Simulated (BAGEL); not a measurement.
# C2HClFO+ (SMILES [O+]#CC(F)Cl) at HF/cc-pVDZ (density fitting with qzvpp-jkfit)

What is the vertical ionisation energy of C2HClFO+ at HF/cc-pVDZ (density fitting with qzvpp-jkfit)? 

Program for the calculation: BAGEL 1.2.2.

1 further run of the same task is left out (set aside as unsound or not needed). Runs told in other sessions of the task aren't counted.

## Step 1: The structure to begin with

C2HClFO+: 6 atoms, total charge +1, spin state singlet. As SMILES, `[O+]#CC(F)Cl`. The coordinates come from a GFN2-xTB relaxation.

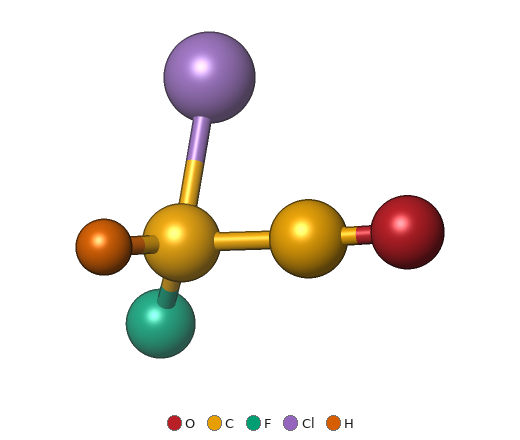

The structure, seen from a chosen angle (oxygen red, carbon amber, fluorine teal, chlorine purple, hydrogen orange).

## Step 2: A single-point energy at HF/cc-pVDZ (density fitting with qzvpp-jkfit)

Contents of job.json:

```json
{ "bagel" : [

{
  "title" : "molecule",
  "basis" : "cc-pvdz.json",
  "df_basis" : "qzvpp-jkfit",
  "angstrom" : true,
  "geometry" : [
    { "atom" : "O", "xyz" : [       1.385050,      -0.720780,       1.330660 ] },
    { "atom" : "C", "xyz" : [       0.560810,      -0.402670,       0.648600 ] },
    { "atom" : "C", "xyz" : [      -0.474190,       0.045930,      -0.237080 ] },
    { "atom" : "F", "xyz" : [      -0.795630,      -0.771000,      -1.220490 ] },
    { "atom" : "Cl", "xyz" : [       0.707750,       1.386410,      -0.759620 ] },
    { "atom" : "H", "xyz" : [      -1.383790,       0.462100,       0.237930 ] }
  ]
},

{ "title" : "hf", "charge" : 1 },

{ "title" : "print", "file" : "orbitals.molden", "orbitals" : true }

]}
```

The basis set cc-pVDZ is read from a file made from the Basis Set Exchange's data (not shown).

Launch:

```console
$ BAGEL_NUM_THREADS=1 BAGEL job.json > job.out
```

Output:

```text
* using 1 threads per process

  ===============================================================
  ===============================================================

  *** Geometry ***

  { "atom" : "O", "xyz" : [      2.617365,     -1.362077,      2.514583 ] },
  { "atom" : "C", "xyz" : [      1.059777,     -0.760936,      1.225676 ] },
  { "atom" : "C", "xyz" : [     -0.896089,      0.086795,     -0.448016 ] },
  { "atom" : "F", "xyz" : [     -1.503523,     -1.456979,     -2.306392 ] },
  { "atom" : "Cl", "xyz" : [      1.337454,      2.619935,     -1.435474 ] },
  { "atom" : "H", "xyz" : [     -2.614984,      0.873242,      0.449623 ] },

  Number of auxiliary basis functions:      450

  Since a DF basis is specified, we compute 2- and 3-index integrals:
    o Being stored without compression. Storage requirement is 0.022 GB

  Number of basis functions:       79
  Number of electrons      :       47

    * METHOD: MOLECULE                             0.32

  *** RHF ***

  === Nuclear Repulsion ===
   209.5053795870

      * DIIS with orbital gradients will be used.

  === RHF iteration (cc-pvdz.json) ===
      0       -709.48099594          0.02315330           0.09
      1       -709.54996926          0.02236741           0.08
      2       -709.76284694          0.00188273           0.08
      3       -709.76553452          0.00105797           0.08
      4       -709.76634986          0.00022757           0.08
      5       -709.76642209          0.00008220           0.08
      6       -709.76643246          0.00003534           0.08
      7       -709.76643457          0.00001211           0.08
      8       -709.76643481          0.00000606           0.08
      9       -709.76643485          0.00000365           0.08
     10       -709.76643487          0.00000190           0.08
     11       -709.76643487          0.00000069           0.08
     12       -709.76643487          0.00000029           0.08
     13       -709.76643487          0.00000016           0.08
     14       -709.76643487          0.00000006           0.08
     15       -709.76643487          0.00000003           0.08
     16       -709.76643487          0.00000002           0.08
     17       -709.76643487          0.00000001           0.08
    * SCF iteration converged.

    * Permanent dipole moment:
           (    0.546889,     0.267345,    -1.137808) a.u.

    * METHOD: HF                                   1.69

    * METHOD: PRINT                                0.02

  ===============================================================
```

Run time: 2.2 s. Hardware: 1 thread of Arm Neoverse N1, shared host; peak memory 0.1 GiB.

## Step 3: Doublet [C2HClFO]2+

Contents of input.json:

```json
{ "bagel": [

{
  "title": "molecule",
  "basis": "cc-pvdz.json",
  "df_basis": "qzvpp-jkfit",
  "angstrom": true,
  "geometry": [
    { "atom": "O", "xyz": [    1.385050,   -0.720780,    1.330660 ] },
    { "atom": "C", "xyz": [    0.560810,   -0.402670,    0.648600 ] },
    { "atom": "C", "xyz": [   -0.474190,    0.045930,   -0.237080 ] },
    { "atom": "F", "xyz": [   -0.795630,   -0.771000,   -1.220490 ] },
    { "atom": "Cl", "xyz": [    0.707750,    1.386410,   -0.759620 ] },
    { "atom": "H", "xyz": [   -1.383790,    0.462100,    0.237930 ] }
  ]
},
{ "title": "uhf", "charge": 2, "nopen": 1 },
{ "title": "print", "file": "orbitals.molden", "orbitals": true }

]}
```

The basis set cc-pVDZ is read from a file made from the Basis Set Exchange's data (not shown).

Launch:

```console
$ BAGEL_NUM_THREADS=1 BAGEL input.json > input.out
```

Output:

```text
* using 1 threads per process

  ===============================================================
  ===============================================================

  *** Geometry ***

  { "atom" : "O", "xyz" : [      2.617365,     -1.362077,      2.514583 ] },
  { "atom" : "C", "xyz" : [      1.059777,     -0.760936,      1.225676 ] },
  { "atom" : "C", "xyz" : [     -0.896089,      0.086795,     -0.448016 ] },
  { "atom" : "F", "xyz" : [     -1.503523,     -1.456979,     -2.306392 ] },
  { "atom" : "Cl", "xyz" : [      1.337454,      2.619935,     -1.435474 ] },
  { "atom" : "H", "xyz" : [     -2.614984,      0.873242,      0.449623 ] },

  Number of auxiliary basis functions:      450

  Since a DF basis is specified, we compute 2- and 3-index integrals:
    o Being stored without compression. Storage requirement is 0.022 GB

  Number of basis functions:       79
  Number of electrons      :       47

    * METHOD: MOLECULE                             0.32

  *** Open-shell HF ***

  === Nuclear Repulsion ===
   209.5053795870

      * DIIS with orbital gradients will be used.

  === UHF iteration (cc-pvdz.json) ===
      0       -708.70876378          0.05345661           0.16
      1       -708.78799177          0.05507489           0.16
      2       -708.84919594          0.04701234           0.16
      3       -709.11863252          0.00354873           0.16
      4       -709.12184095          0.00170635           0.16
      5       -709.12270573          0.00051496           0.16
      6       -709.12290851          0.00018359           0.16
      7       -709.12294884          0.00010093           0.16
      8       -709.12297388          0.00008350           0.16
      9       -709.12298776          0.00007922           0.16
[... 63 lines of this table left out ...]
     73       -709.12340526          0.00000001           0.16
     74       -709.12340526          0.00000001           0.16
     75       -709.12340526          0.00000001           0.16
     76       -709.12340526          0.00000001           0.16
    * SCF iteration converged.

    * S^2 (UHF) is 0.7609

    * Permanent dipole moment:
           (    0.297087,    -0.886561,    -0.766465) a.u.

    * METHOD: UHF                                 12.68

    * METHOD: PRINT                                0.02

  ===============================================================
```

Run time: 13 s. Hardware: 1 thread of Arm Neoverse N1, shared host; peak memory 0.1 GiB.

## Step 4: Outcome

Level: HF/cc-pVDZ (density fitting with qzvpp-jkfit).

| quantity | value |
| --- | --- |
| singlet C2HClFO+: total energy | -709.76643 Eh |
| singlet C2HClFO+: HOMO energy | -19.27 eV |
| singlet C2HClFO+: LUMO energy | -5.00 eV |
| singlet C2HClFO+: HOMO–LUMO gap | 14.26 eV |
| doublet [C2HClFO]2+: total energy | -709.12341 Eh |
| doublet [C2HClFO]2+: ⟨S²⟩ | 0.761 |
| vertical ionisation energy (to the doublet dication) | 17.498 eV |

In words: The vertical ionisation energy comes to 17.50 eV (1688 kJ/mol). −ε(HOMO) before ionisation, 19.27 eV, is 1.77 eV above this ionisation energy.
